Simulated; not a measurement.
# Al₃GaN₄: an alloy's bands

An alloy of AlN and GaN with 25 % of GaN (Al₃GaN₄, 16 atoms in one periodic arrangement; its atoms are relaxed, its cell lies between those of the end members). It has the zinc-blende structure, where AlN and GaN usually take the wurtzite one. The map gives the weight that the alloy's states hold at each wave vector k of the two-atom cell. For this picture levels are drawn 120 meV wide (full width at half height); bright means much weight. Taken from an LDA calculation by the program (a plane-wave cutoff of 420 eV and 6 × 6 × 6 k-points). Zero is the highest filled state on the path.

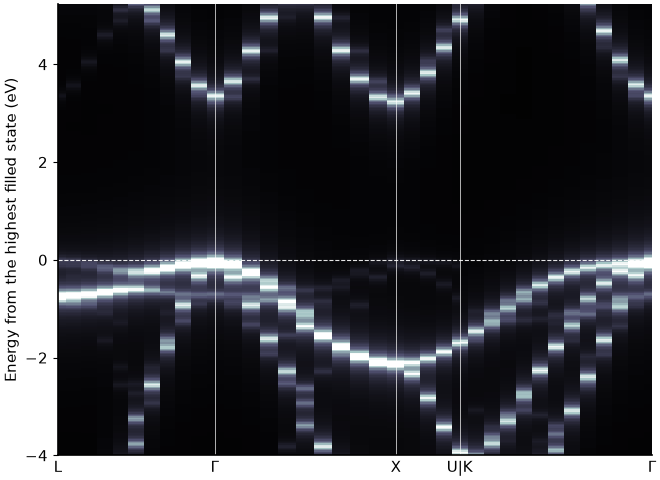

Listed are the band edges at the labelled points, among levels that hold over a fifth of a state. Levels within 0.08 eV are counted together, so the share can exceed one. Of the labelled points, X has the lowest empty level, at 3.23 eV.

| point | highest filled level (eV) | small-cell states held | lowest empty level (eV) | small-cell states held  |
| --- | --- | --- | --- | --- |
| L | −0.70 | 0.88 | over 5.9 | – |
| Γ | 0.00 | 1.76 | 3.35 | 0.91 |
| X | −2.13 | 1.98 | 3.23 | 0.90 |
| U | −1.70 | 0.98 | 4.91 | 0.86 |
| K | −1.69 | 0.97 | 4.91 | 0.96 |

On the mesh of k-points the gap is smaller, 3.16 eV, so an edge lies off this path. The functional lowers Γ against X, so which of the two valleys is lower can differ in the real alloy. One arrangement and one direction of each kind are shown; averaging over many would merge split levels into broadened bands. The functional's gaps are too small as a rule. At this cell the functional itself gives a pressure of −5 GPa. Spin–orbit coupling is left out.

Run time: 23 s on 4 threads of Arm Neoverse V2, shared host (SCF, states at listed k-points and DOS, LDA, Al3GaN4, 16 atoms, k-mesh 6×6×6, cutoff 420 eV).
